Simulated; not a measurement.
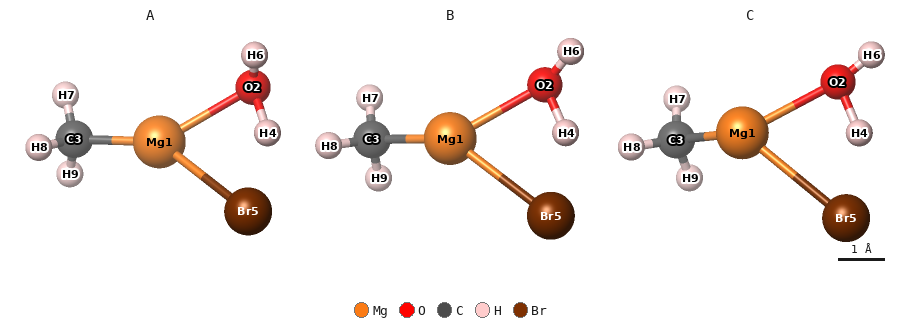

3 geometries from one constrained relaxation of CH$_{5}$BrMgO, in shuffled order. Style: ball-and-stick. Shown at a tilt.

The reaction that was planned forms Mg1–Br5, O2–H4 and breaks Mg1–O2, H4–Br5 (atoms numbered from 1 in input order).

The calculation used RKS PBE0-D4/def2-SVP. (held fixed: the distance between atoms 1 (Mg) and 5 (Br), the distance between atoms 2 (O) and 4 (H), the distance between atoms 1 (Mg) and 2 (O), the distance between atoms 4 (H) and 5 (Br), counting from 1; force threshold 0.04 eV/Å; at most 150 steps)

Order the frames from highest to lowest energy.

Answer. C, B, A. They are steps 0, 2, 6, at +33.4 kJ/mol, +17.4 kJ/mol relative to the last. The largest move after the best rigid fit is that of Mg1, 0.81 Å. Largest moves by element: Mg 0.81 Å, H 0.52 Å, Br 0.45 Å, O 0.44 Å, C 0.09 Å. Near-neighbour distances that change, for instance: C3–H7 1.085 → 1.102 Å, C3–H9 1.087 → 1.103 Å, O2–H6 0.955 → 0.966 Å, Mg1–C3 2.077 → 2.072 Å. Among the angles between lasting bonds that change: Mg1–O2–H6 166.9° → 116.9°, C3–Mg1–Br5 129.4° → 147.0°, O2–Mg1–C3 125.8° → 143.3°. After 6 geometry steps the energy has fallen by 33.4 kJ/mol. The largest force component left free by the constraints goes from 0.56 to 0.014 eV/Å.

Timing: the PBE0-D4/def2-SVP run behind this (9 atoms in its input) took 21 s (wall time) on 4 threads of virtual AMD Turin. The command was `dft run in.yaml --threads 4 --pin off --events-out ev --progress --plain --max-ram 9574MiB`. The host was shared with other jobs. The program was a development build.
